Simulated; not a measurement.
Run report: TlAt, band-structure calculation

- system: TlAt (Pm-3m, 2 atoms in the cell)
- method: DFT PBE, scalar-relativistic, plane waves, PAW, no spin polarisation

The structure was built on a prototype by a generator; it need not be a known phase. Figures and captions count atoms from 1; the log counts them from 0 in places.

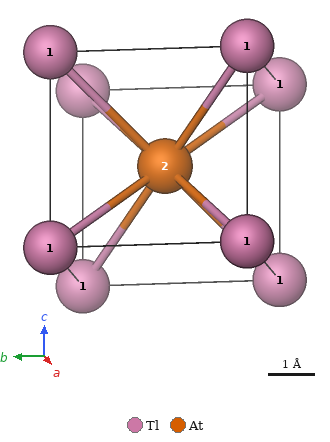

Figure 1. The structure (ball-and-stick view of the cell of the calculation, seen at an oblique angle; atoms are numbered from 1 in the order of the input).

## Results in brief

```json
{"quantity": "outcome", "value": "converged"}
{"quantity": "space group (tolerance 0.01 Å)", "value": "Pm-3m (221)"}
{"quantity": "electrons treated", "value": "38"}
{"quantity": "free energy", "value": "−29199.8336 eV"}
{"quantity": "Fermi energy", "value": "7.371 eV"}
{"quantity": "gap on the k-point mesh", "value": "1.36 eV"}
{"quantity": "gap on the band path", "value": "1.38 eV"}
{"quantity": "pressure", "value": "0.00 GPa"}
{"quantity": "largest force (length of the vector)", "value": "under 0.001 eV/Å"}
{"quantity": "hardware", "value": "2 threads of Arm Neoverse V2, 24 GiB of memory available, shared host"}
{"quantity": "wall time", "value": "11 s (CPU time 22 s)"}
{"quantity": "peak memory", "value": "0.47 GiB"}
```

## Notes

The program warns: the cutoff is below the recommended one. Spin–orbit coupling is left out, which matters for At and Tl.

## Input file
```yaml
crystal:
  lattice:
    - [4.3618923389, 0.0, 0.0]
    - [0.0, 4.3618923389, 0.0]
    - [0.0, 0.0, 4.3618923389]
  atoms:
    - { symbol: Tl, position: [0.0, 0.0, 0.0] }
    - { symbol: At, position: [0.5, 0.5, 0.5] }
basis:
  ecutwfc: 600
  ecutrho_ratio: 5
kpoints:
  mp_grid: { grid: [6, 6, 6] }
  band_path:
    path:
      - [[0.0, 0.0, 0.0], [0.0, 0.5, 0.0], [0.5, 0.5, 0.0], [0.0, 0.0, 0.0], [0.5, 0.5, 0.5], [0.0, 0.5, 0.0]]
      - [[0.5, 0.5, 0.5], [0.5, 0.5, 0.0]]
    npoints: 14
hamiltonian:
  xc: pbe
scf:
  occupations: { method: gaussian, width: 0.05 }
  n_extra_bands: 11
output:
  forces: true
  stress: true
  eigenvalues: true
  populations: true
  dos: { projected: true, de: 0.02, nscf_kmesh: { grid: [9, 9, 9] } }
  bader: true
  write_density: true
  write_potential: true
  elf: true
  volumetric_format: npy
```

Launch command:
```bash
dft run input.yaml --threads 2 --pin off --max-ram 3072MiB --backend cpu --events-out ev --progress --plain --runs-dir out
```

## Log
```
Warning: basis.ecutwfc = 600 eV is below the records' recommended 620 eV, and the density's cutoff is lower with it unless basis.ecutrho_ratio is high enough to keep the records' density cutoff: compare with a run at a higher cutoff
scf.n_extra_bands = 11 over 19 filled bands (N_el = 38.0): the run solves 30 bands
Engine: dft, aarch64-unknown-linux-gnu
Pseudopotentials: kind: paw
Pseudopotential: Tl, paw, valence charge 13, recommended cutoff 420 eV (normal), Tl.paw
Pseudopotential: At, paw, valence charge 25, recommended cutoff 620 eV (normal), At.paw
Functional definition: PBE
  parameter kappa = 0.804
  parameter beta = 0.06672455060314922
  exchange = pbe_x(kappa = kappa, mu = beta*pi^2/3)
  correlation = pbe_c(beta = beta)
Crystal: 2 atoms, lattice volume = 82.990 Å³
Basis set: ecut = 600 eV, 2777 PW (Γ), exchange–correlation on 80×80×80 points (8 copies of the dense FFT grid, shifted against one another)
Bands: 30, of which v1, the nominal top of the filled ones, is band 19 counted from 1 (18 counted from 0)
Symmetry: 48 space group operations
Space group: Pm-3m (ITA 221), of the structure as read, at distance tolerance 4.4e-5 Å
k-points: 20 of 216
Non-local potential: Tl, projectors of the file, l = 0: 2, l = 1: 2, l = 2: 2, l = 3: 1
Non-local potential: At, projectors of the file, l = 0: 3, l = 1: 3, l = 2: 3, l = 3: 2
PAW form: soft (Blöchl's): semilocal exchange-correlation on the pseudo side does not see the compensation charge
PAW one-centre angular grid: Tl, 590 points (default); XC on 64 Gauss nodes
PAW one-centre angular grid: At, 590 points (default); XC on 64 Gauss nodes
Initial density: superposition of atomic densities (chi_scale 0.1, normalization cell, long waves kept (reshape's long-wave potential 0.00 eV rms))
Initial wavefunctions: pseudopotential atomic-orbital guess
Functional: x = pbe(κ = 0.804, μ = 0.2195149727645171), c = pbe(β = 0.06672455060314922)
SCF iter   1: F=—  HF=-29200.146355 eV  |F-HF|=—  |Δ(HF+E_count)|=         —  Δρ=2.41e-2  dr2=8.52e-1  ethr=3.10e-3  ⟨swp⟩=6.3  Hψ=2885  notcnv=0  defer=10
preconditioner: auto → Resta (q_TF=auto, 2.395 Å⁻¹)  ε∞=2.2  [insulator: Δε(μ)=0.797 eV  Ē_g=16.681 eV  σ=0.050 eV  W_gap=1.00  n_scr=18 (ndim 8)  ℏωp=18.2 eV  f_vac=0.000  D(μ)=0.00/eV (n_scr^D=0)  ε∞_Penn≈2.2]
SCF iter   2: F=—  HF=-29199.838091 eV  |F-HF|=—  |Δ(HF+E_count)|=   3.08e-1  Δρ=6.36e-3  dr2=3.39e-2  ethr=2.24e-3  ⟨swp⟩=3.9  Hψ=1254  notcnv=0  defer=99
SCF iter   3: F=—  HF=-29199.831840 eV  |F-HF|=—  |Δ(HF+E_count)|=   6.25e-3  Δρ=2.81e-3  dr2=4.20e-3  ethr=8.92e-5  ⟨swp⟩=2.6  Hψ=863  notcnv=0  defer=99
SCF iter   4: F=—  HF=-29199.833482 eV  |F-HF|=—  |Δ(HF+E_count)|=   1.64e-3  Δρ=3.69e-4  dr2=1.40e-4  ethr=1.11e-5  ⟨swp⟩=3.0  Hψ=914  notcnv=0  defer=99
SCF iter   5: F=—  HF=-29199.833569 eV  |F-HF|=—  |Δ(HF+E_count)|=   8.70e-5  Δρ=1.07e-4  dr2=7.48e-6  ethr=3.69e-7  ⟨swp⟩=2.1  Hψ=745  notcnv=0  defer=99
SCF iter   6: F=—  HF=-29199.833579 eV  |F-HF|=—  |Δ(HF+E_count)|=   1.00e-5  Δρ=2.38e-5  dr2=4.16e-7  ethr=1.97e-8  ⟨swp⟩=2.0  Hψ=781  notcnv=0  defer=99
SCF iter   7: F=-29199.833579 eV  HF=-29199.833579 eV  |F-HF|=5.93e-9  |Δ(HF+E_count)|=   5.02e-7  Δρ=3.20e-6  dr2=7.82e-9  ethr=2.63e-10  ⟨swp⟩=17.1  Hψ=5065  notcnv=0
SCF 1 converged in 7 iterations: F = -29199.833579 eV  dr2 = 7.82e-9
  greatest PAW one-centre occupation: 1.000 electrons in one spin orbital (limit 2), on the At atom at site 1 (counted from 0), in its partial waves of l = 0
NSCF: frozen V_eff on 86 k-points
NSCF: frozen V_eff on 35 k-points
SCF converged after 7 iterations
Free energy (F): -29199.833579 eV
Harris-Foulkes:  -29199.833579 eV  (|F-HF|=5.93e-9)
Internal energy: -29199.833579 eV  (E = F + TS)
E sigma→0 (E₀):  -29199.833579 eV
Fermi energy:    7.370775 eV
--- Per-component energies (eV) ---
  E_band       = -1251.219120
  E_kinetic    = 1204.535545
  E_local      = -9418.307413  (includes V_loc(G=0)·N_el)
  E_nonlocal   = 2325.497307
  E_hartree    = 3134.447669
  E_xc         = -490.118054
  E_vxc        = -445.354079  (∫ρ·V_xc dr)
  E_paw        = -21376.951440  (= ΣΔE_a)
  E_vpaw       = -1186.482189  (= ΣTr[D̂ρ^β])
  E_aug_tail   = -0.000051  (compensation charges beyond the density's cutoff)
  E_ewald      = -4578.937141
  E_smearing   = -0.000000  (= −TS)
  E_closure    = 0.000000  (closes the sum)
  Σ components = -29199.833579   (vs F -29199.833579, Δ=0.00e0)
--- Forces (eV/Å), atoms counted from 1 ---
  atom   1  Tl     0.00000000    -0.00000000    -0.00000000
  atom   2  At     0.00000000    -0.00000000     0.00000000
  max |Σ_I F_I| component: 3.63e-29 eV/Å
--- Stress (GPa, compression-positive) ---
        0.000889       0.000000       0.000000
       -0.000000       0.000889       0.000000
        0.000000       0.000000       0.000889
  P = ⅓ Tr σ = 0.0009 GPa (0.009 kbar)
--- Band table (eV; the first three rows and the last of 20) ---
  k-point 0: bands = ["-173.3655", "-103.7227", "-103.7227", "-103.7227", "-26.7443", "-26.7443", "-26.7434", "-26.7434", "-26.7434", "-7.0002", "-3.8414", "-3.8414", "-3.7676", "-3.7676", "-3.7676", "1.7507", "5.8464", "5.8464", "5.8464", "12.2484", "12.2484", "12.5319", "12.5319", "12.5319", "14.8944", "18.2485", "18.2485", "18.2485", "18.6222", "18.6222"]
  k-point 1: bands = ["-173.3655", "-103.7227", "-103.7227", "-103.7227", "-26.7443", "-26.7437", "-26.7435", "-26.7435", "-26.7434", "-6.9589", "-3.8405", "-3.8263", "-3.7743", "-3.7743", "-3.7671", "1.6052", "5.8200", "5.9770", "5.9770", "10.8498", "12.1401", "12.1401", "12.4111", "13.4023", "16.3539", "17.1346", "17.5748", "17.5748", "18.3350", "20.3187"]
  k-point 2: bands = ["-173.3655", "-103.7227", "-103.7227", "-103.7227", "-26.7442", "-26.7438", "-26.7438", "-26.7434", "-26.7424", "-6.8730", "-3.8387", "-3.7964", "-3.7876", "-3.7876", "-3.7663", "1.2936", "6.0441", "6.2752", "6.2752", "9.0039", "11.3599", "11.3599", "12.8672", "15.5630", "15.7112", "17.8442", "17.8442", "17.9853", "18.5515", "20.4530"]
  k-point 19: bands = ["-173.3655", "-103.7227", "-103.7227", "-103.7227", "-26.7445", "-26.7445", "-26.7445", "-26.7405", "-26.7405", "-6.5789", "-3.8249", "-3.8249", "-3.8249", "-3.7399", "-3.7399", "2.8316", "5.0457", "5.0457", "5.0457", "8.1934", "8.1934", "8.1934", "18.8019", "18.8019", "18.8019", "20.8050", "21.4703", "21.4703", "21.4703", "22.1618"]
--- Löwdin populations: 2 sites ---
  site symbol       q [e]
     0     Tl     12.9207
     1     At     25.0516
  spilling = 0.000729 (of n_electrons = 38.000000)
--- Bader charges: 2 sites ---
  site symbol  charge [e]  shift [e]
     0     Tl      0.5301     0.0000
     1     At     -0.5301     0.0000
  estimated error of the sums over rays = 2.3e-4 e
```

## File populations.tsv
```
# site	symbol	l	j	q
# orbitals = lowdin
# n_electrons = 38.000000
# spilling = 0.000729
0	Tl	0_6S	-	1.949241
0	Tl	1_6P	-	0.974202
0	Tl	2_5D	-	9.997212
1	At	0_5S	-	1.990086
1	At	0_6S	-	1.911828
1	At	1_5P	-	5.998189
1	At	1_6P	-	5.152621
1	At	2_5D	-	9.998922
```

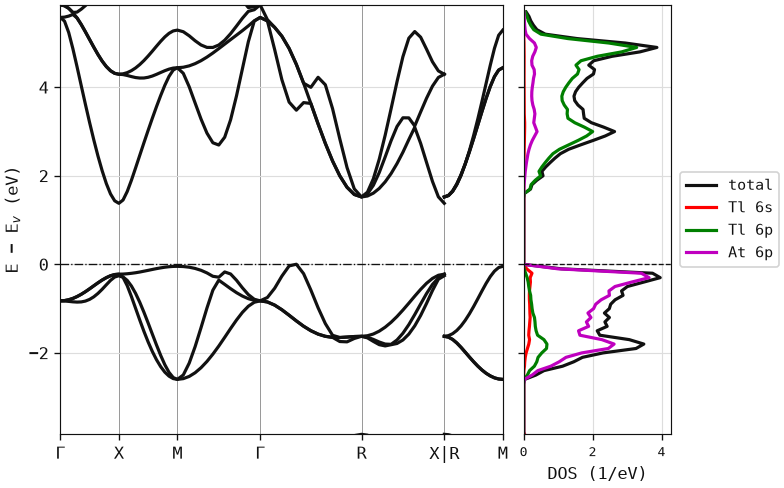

Figure 2. Band structure along Γ–X–M–Γ–R–X|R–M and density of states (projected on Löwdin-orthogonalised atomic shells), with energies from the valence-band top. There is a gap of 1.38 eV on this path, indirect, from between Γ and R to X.

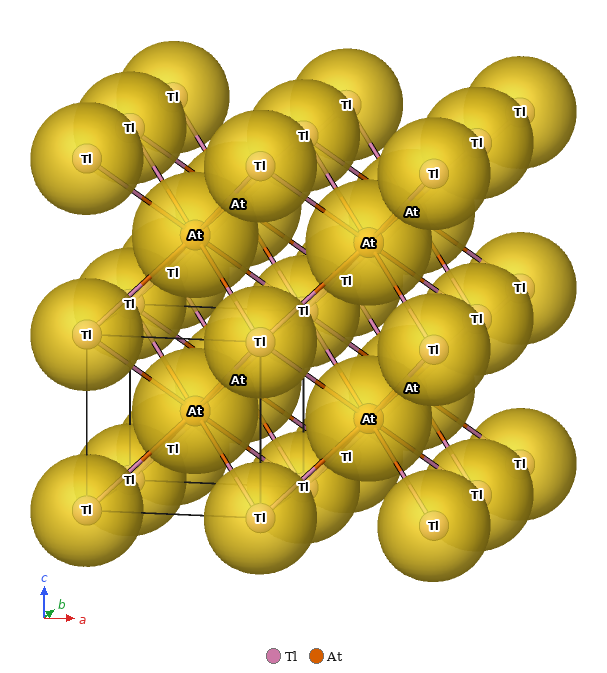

Figure 3. Isosurface of the valence charge density (pseudo) at 0.15 e/Å³ (yellow), seen slightly off an axis. Sticks mark near contacts. The outline is the cell set on symmetry axes. At this value the density breaks into separate islands; it holds about 90 % of the electrons treated as valence (semicore included). It is pinched off along the Tl–At (3.78 Å) contacts. On the grid the lowest density along these lines, outside the cores, is 0.08 e/Å³ (Tl–At, 3.78 Å). The plotted fields are those of the smooth pseudo-waves, so they aren't physical inside the PAW spheres.

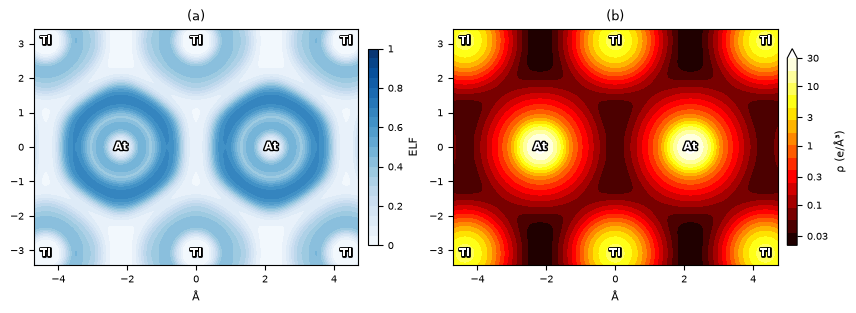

Figure 4. (a) ELF; (b) valence electron density on the (101̄) plane of the conventional cell. The plane passes through Tl and At nuclei. Away from the nuclei the density in this plane falls to 0.02 e/Å³ at its lowest.

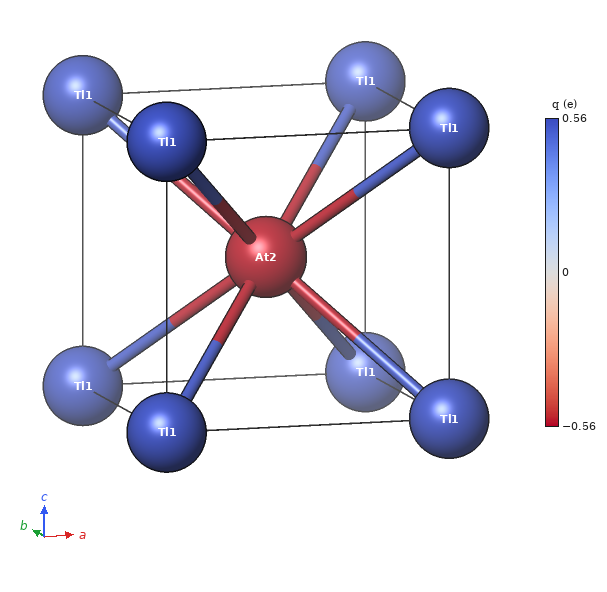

Figure 5. Bader charges, as the colour of each atom (ball-and-stick view of the cell of the calculation, seen slightly off an axis; atoms are numbered from 1 in the order of the input). By element: Tl +0.53 and At −0.53 e.
